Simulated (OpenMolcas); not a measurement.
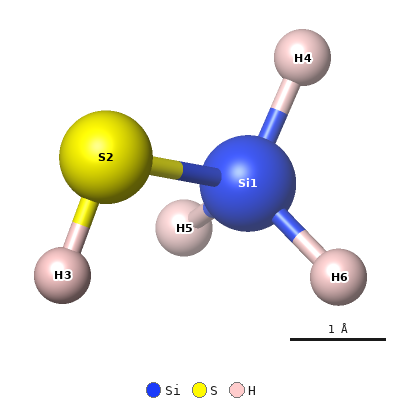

Fig. 1: The input geometry (ball-and-stick view, seen at a tilt; atoms are numbered from 1 in the order of the input).

Run report: SiH4S (charge +1), single-point calculation

The run: single-point calculation of SiH4S (Si(SH)H3), charge +1, multiplicity 2. Method and program: CASSCF/STO-3G (OpenMolcas 26.06).

The geometry is that of the parent species in another charge or spin state. The geometry comes from this level: GFN2-xTB.

### Input
```
&GATEWAY
BASLIB=$CurrDir
COORD=geom.xyz
BASIS=STO-3G
GROUP=NoSym
&SEWARD
&RASSCF
FILEORB=$CurrDir/step1.RasOrb
SPIN=2
NACTEL=3 0 0
INACTIVE=15
RAS2=3
ORBLISTING=Nothing
ORBAPPEAR=Compact
```

### File geom.xyz
```
6

Si     0.201210    -0.014540    -0.544580
S      0.253720     0.019820     1.601470
H     -1.056810     0.059910     1.795240
H      1.606010    -0.020690    -0.909950
H     -0.503230     1.180600    -0.990160
H     -0.500900    -1.225100    -0.952020
```

Machine: 1 thread of Arm Neoverse V1, 24 GiB of memory available, shared host.

Launched with:
```bash
export MOLCAS_MEM=1860
pymolcas step2.inp > step2.log
```

### What the program printed
```
--- Start Module: gateway ---

                                              &GATEWAY

                       available to each process: 1.9 GB of memory, 1 thread

 Basis Set     1 Label: SI.STO-3G
 Basis set is read from library:.
 basistype.tbl is not found

 Basis Set     2 Label: S.STO-3G
 Basis set is read from library:.
 basistype.tbl is not found

 Basis Set     3 Label: H.STO-3G
 Basis set is read from library:.
 basistype.tbl is not found

++    Symmetry information:
      ---------------------

                    Character Table for C1

                             E
                    a        1  x, y, xy, Rz, z, xz, Ry, yz, Rx, I
--

++    Basis set information:
      ----------------------

      Basis set label: SI.STO-3G.........

      Electronic valence basis set:
      ------------------
      Associated Effective Charge  14.000000 au
      Associated Actual Charge     14.000000 au
      Nuclear Model: Point charge

      Shell  nPrim  nBasis  Cartesian Spherical Contaminant
         s       9       3        X
         p       6       2        X

      Basis set label: S.STO-3G.........

      Electronic valence basis set:
      ------------------
      Associated Effective Charge  16.000000 au
      Associated Actual Charge     16.000000 au
      Nuclear Model: Point charge

      Shell  nPrim  nBasis  Cartesian Spherical Contaminant
         s       9       3        X
         p       6       2        X

      Basis set label: H.STO-3G.........

      Electronic valence basis set:
      ------------------
      Associated Effective Charge   1.000000 au
      Associated Actual Charge      1.000000 au
      Nuclear Model: Point charge

      Shell  nPrim  nBasis  Cartesian Spherical Contaminant
         s       3       1        X
--

++    Molecular structure info:
      -------------------------

                    ************************************************
                    **** Cartesian Coordinates / bohr, angstrom ****
                    ************************************************

     Center  Label                x              y              z                     x              y              z
        1      SI1              0.380232      -0.027477      -1.029107              0.201210      -0.014540      -0.544580
        2      S2               0.479461       0.037454       3.026340              0.253720       0.019820       1.601470
        3      H3              -1.997081       0.113213       3.392512             -1.056810       0.059910       1.795240
        4      H4               3.034919      -0.039098      -1.719556              1.606010      -0.020690      -0.909950
        5      H5              -0.950967       2.231011      -1.871131             -0.503230       1.180600      -0.990160
        6      H6              -0.946564      -2.315103      -1.799057             -0.500900      -1.225100      -0.952020

                    ***************************************
                    *    InterNuclear Distances / bohr    *
                    ***************************************

               1 SI1           2 S2            3 H3            4 H4            5 H5            6 H6
    1 SI1      0.000000
    2 S2       4.057180        0.000000
    3 H3       5.022164        2.504613        0.000000
    4 H4       2.743031        5.390710        7.174780        0.000000
    5 H5       2.753518        5.553651        5.769347        4.589516        0.000000
    6 H6       2.754350        5.554505        5.826894        4.586799        4.546688        0.000000

                    *******************************************
                    *    InterNuclear Distances / angstrom    *
                    *******************************************

               1 SI1           2 S2            3 H3            4 H4            5 H5            6 H6
    1 SI1      0.000000
    2 S2       2.146967        0.000000
    3 H3       2.657614        1.325384        0.000000
    4 H4       1.451550        2.852641        3.796730        0.000000
    5 H5       1.457099        2.938865        3.053007        2.428667        0.000000
    6 H6       1.457539        2.939318        3.083460        2.427230        2.406003        0.000000

                    **************************************
                    *    Valence Bond Angles / degree    *
                    **************************************
                          Atom centers                 Phi
                      4 H4       1 SI1      5 H5       113.23
                      4 H4       1 SI1      6 H6       113.10
                      5 H5       1 SI1      6 H6       111.28
--

            Nuclear Potential Energy             89.52750408 au

--- Stop Module: gateway /rc=_RC_ALL_IS_WELL_ ---

--- Start Module: seward ---

                                              &SEWARD

                       available to each process: 1.9 GB of memory, 1 thread

               SEWARD will generate:
                  Multipole Moment integrals up to order  2
                  Kinetic Energy integrals
                  Nuclear Attraction integrals (point charge)
                  One-Electron Hamiltonian integrals
                  Velocity integrals
                  Orbital angular momentum around (  0.3923   0.0065   1.0309 )
                  Velocity quadrupole around (  0.3923   0.0065   1.0309 )
                  Two-Electron Repulsion integrals

                   Integrals are discarded if absolute value <: 1.00E-14
                   Integral cutoff threshold is set to       <: 1.00E-16

            Nuclear Potential Energy             89.52750408 au

      Basis set specifications :
      Symmetry species         a
      Basis functions           22

--- Stop Module: seward /rc=_RC_ALL_IS_WELL_ ---

--- Start Module: rasscf ---

                                              &RASSCF

                       available to each process: 1.9 GB of memory, 1 thread

      Header of the ONEINT file:
      --------------------------

      OrdInt status: non-squared

      Cartesian coordinates in angstrom:
      -----------------------------------------------------
      No.  Label        X            Y            Z
      -----------------------------------------------------
       1   SI1        0.20121000  -0.01454000  -0.54458000
       2   S2         0.25372000   0.01982000   1.60147000
       3   H3        -1.05681000   0.05991000   1.79524000
       4   H4         1.60601000  -0.02069000  -0.90995000
       5   H5        -0.50323000   1.18060000  -0.99016000
       6   H6        -0.50090000  -1.22510000  -0.95202000
      -----------------------------------------------------
      Nuclear repulsion energy =   89.52750408

++    Wave function specifications:
      -----------------------------

      Number of closed shell electrons          30
      Number of electrons in active shells       3
      Max number of holes in RAS1 space          0
      Max nr of electrons in RAS3 space          0
      Number of inactive orbitals               15
      Number of active orbitals                  3
      Number of secondary orbitals               4
      Spin quantum number                      0.5
      State symmetry                             1
--

++    Orbital specifications:
      -----------------------

      Symmetry species                           1
                                                 a
      Frozen orbitals                            0
      Inactive orbitals                         15
      Active orbitals                            3
      RAS1 orbitals                              0
      RAS2 orbitals                              3
      RAS3 orbitals                              0
      Secondary orbitals                         4
      Deleted orbitals                           0
      Number of basis functions                 22
--

++    CI expansion specifications:
      ----------------------------

      Number of CSFs                             8
      Number of determinants                     9
      Number of root(s) required                 1
      Root chosen for geometry opt.              1
      CI root used                               1

      highest root included in the CI            1
      max. size of the explicit Hamiltonian      8
--

++    Optimization specifications:
      ----------------------------

      RASSCF algorithm: Conventional
      Maximum number of macro iterations       200
      Maximum number of SX iterations          100
      Threshold for RASSCF energy            1.000E-08
      Threshold for max MO rotation          1.000E-01
      Threshold for max BLB element          1.000E-04
      Level shift parameter                  5.000E-01
      Make Quasi-Newton update
--

      The MO-coefficients are taken from the file:
      step1.RasOrb
      Title: RASSCF canonical orbitals for CASPT2

      Total molecular charge    1.00

      ************************************************************************************************************************
      *                                            Wave function control section                                             *
      ************************************************************************************************************************

                                         RASSCF iterations: Energy and convergence statistics
                                         ----------------------------------------------------

          iter iter root      energy       change     param      element    value   shift minimum  type update hh:mm:ss
 Nr of preliminary CI iterations:   1
        1   1    5    1  -680.90449883    0.00E+00  -4.25E-01*  15  18 1  2.19E-03*  0.26   0.00    SX    NO    0:00:00
        2   1    6    1  -680.90873040   -4.23E-03* -1.72E-01*  15  18 1  4.28E-03*  0.27   0.00    SX    NO    0:00:00
        3   1    6    1  -680.91097925   -2.25E-03* -9.26E-02   15  16 1  2.34E-03*  0.27   0.00    SX    NO    0:00:00
        4   1    6    1  -680.91168179   -7.03E-04* -5.41E-02   15  16 1  1.45E-03*  0.27   0.00    SX    NO    0:00:00
        5   1    6    1  -680.91189935   -2.18E-04* -5.78E-02   13  18 1 -1.27E-03*  0.27   2.25    LS   YES    0:00:00
        6   1    6    1  -680.91200052   -1.01E-04* -1.97E-02   13  18 1 -1.44E-03*  0.27   1.24    QN   YES    0:00:00
        7   1    5    1  -680.91201600   -1.55E-05* -1.11E-02   15  18 1 -8.21E-04*  0.27   1.58    LS   YES    0:00:00
        8   1    5    1  -680.91201842   -2.42E-06* -5.13E-03   15  18 1 -5.77E-04*  0.27   1.03    QN   YES    0:00:00
        9   1    5    1  -680.91202088   -2.45E-06* -3.50E-03   15  18 1 -2.11E-04*  0.27   1.69    LS   YES    0:00:00
       10   1    5    1  -680.91202138   -5.01E-07*  2.12E-03   13  18 1  3.30E-04*  0.27   1.02    QN   YES    0:00:00
       11   1    5    1  -680.91202176   -3.80E-07*  3.16E-03   13  18 1  1.98E-04*  0.27   2.50    LS   YES    0:00:00
       12   1    5    1  -680.91202198   -2.24E-07* -9.14E-04   16  20 1  1.11E-04*  0.27   1.05    QN   YES    0:00:00
       13   1    5    1  -680.91202205   -7.07E-08* -1.14E-03   11  18 1  7.67E-05   0.27   2.25    LS   YES    0:00:00
       14   1    4    1  -680.91202208   -3.07E-08*  4.28E-04   13  18 1 -6.71E-05   0.27   0.98    QN   YES    0:00:00
       15   1    4    1  -680.91202210   -1.18E-08*  2.45E-04   13  18 1 -3.62E-05   0.27   1.75    QN   YES    0:00:00
       16   1    4    1  -680.91202210   -4.00E-09  -4.36E-05   12  18 1 -5.36E-06   0.27   1.10    QN   YES    0:00:00
      Convergence after 16 iterations
       17   1    4    1  -680.91202210   -1.93E-10  -4.36E-05   11  18 1 -2.31E-06   0.27   1.10    QN   YES    0:00:00

      ************************************************************************************************************************
                                                      Wave function printout:
                       occupation of active orbitals, and spin coupling of open shells (u,d: Spin up or down)
      ************************************************************************************************************************

      Note: transformation to natural orbitals
      has been made, which may change the order of the CSFs.

      printout of CI-coefficients larger than  0.05 for root  1
      energy=    -680.912022
      conf/sym  111     Coeff  Weight
             1  2u0   0.99558 0.99119
             8  0u2   0.08220 0.00676

      Natural orbitals and occupation numbers for root  1
      sym 1:   1.984429   1.000000   0.015571

      ************************************************************************************************************************
      *                                                    Final results                                                     *
      ************************************************************************************************************************

++    Final optimization conditions:
      ------------------------------

      Average CI energy                            -680.91202210
      RASSCF energy for state  1                   -680.91202210
      Super-CI energy                                -0.00000000
      RASSCF energy change                           -0.00000000
      Max change in MO coefficients               5.356E-05
      Max non-diagonal density matrix element    -4.359E-05
      Maximum BLB matrix element                 -2.307E-06
      (orbital pair  11,  18 in symmetry   1)
      Norm of electronic gradient            6.131E-06
--

      Final state energy(ies):
      ------------------------

::    RASSCF root number  1 Total energy:   -680.91202210
      Von Neumann Entropy (Root   1) =  0.56573

      Mulliken population analysis for root number:  1
      -----------------------------------------------

++    Molecular charges:
      ------------------

      Mulliken charges per centre
      ---------------------------

                SI1     S2      H3      H4      H5      H6
      Total   13.3688 15.5494  0.8930  1.0660  1.0617  1.0611

      N-E      0.6312  0.4506  0.1070 -0.0660 -0.0617 -0.0611

      Total electronic charge=   33.000000

      Total            charge=    1.000000
--

      Expectation values of various properties for root number:  1
      -----------------------------------------------------------

++    Molecular properties:
      ---------------------

      Charge (e):
                      =    1.0000
      Dipole Moment (debye):
      Origin of the operator (angstrom)=    0.2076    0.0035    0.5455
                   X= -1.4612E+00               Y=  5.3276E-02               Z=  9.7202E-01           Total=  1.7557E+00
      Center of Charge (angstrom)
                     X=   -0.09659961               Y=    0.01455511               Z=    0.74787158
      Quadrupole Moment (debye*angstrom):
      Origin of the operator (angstrom)=    0.2076    0.0035    0.5455
                  XX= -2.2069E+01              XY= -4.3631E-02              XZ= -1.8592E+00              YY= -2.2513E+01
                  YZ=  1.2499E-01              ZZ= -1.8423E+01
      In traceless form (debye*angstrom)
                  XX= -1.6008E+00              XY= -6.5447E-02              XZ= -2.7889E+00              YY= -2.2667E+00
                  YZ=  1.8748E-01              ZZ=  3.8674E+00
--

      Mulliken spin population analysis for root number:  1
      ---------------------------------------------------

++    Molecular charges:
      ------------------

      Mulliken spin population per centre
      ---------------------------

                SI1     S2      H3      H4      H5      H6
      Total   -0.0373  1.0221 -0.0000 -0.0007  0.0077  0.0083

      Total electronic spin=    1.000000
--

      Average orbitals are written to the RASORB file
      Natural orbitals for root   1 are written to the RASORB.1 file
      Spin density orbitals for root   1 are written to the SPDORB.1 file

--- Stop Module: rasscf /rc=_RC_ALL_IS_WELL_ ---

.##################.
.# Happy landing! #.
.##################.

    Timing: Wall=1.70 User=1.28 System=0.41
```

### Summary

| quantity | value |
| --- | --- |
| outcome | converged |
| total energy | −680.912022 hartree |
| CASSCF energy | −680.912022 hartree |
| basis functions | 22 |
| wall time | 1.9 s |
| peak memory | 0.37 GiB |

The record of the run, not the program, notes: an active orbital turned away from the chosen space.
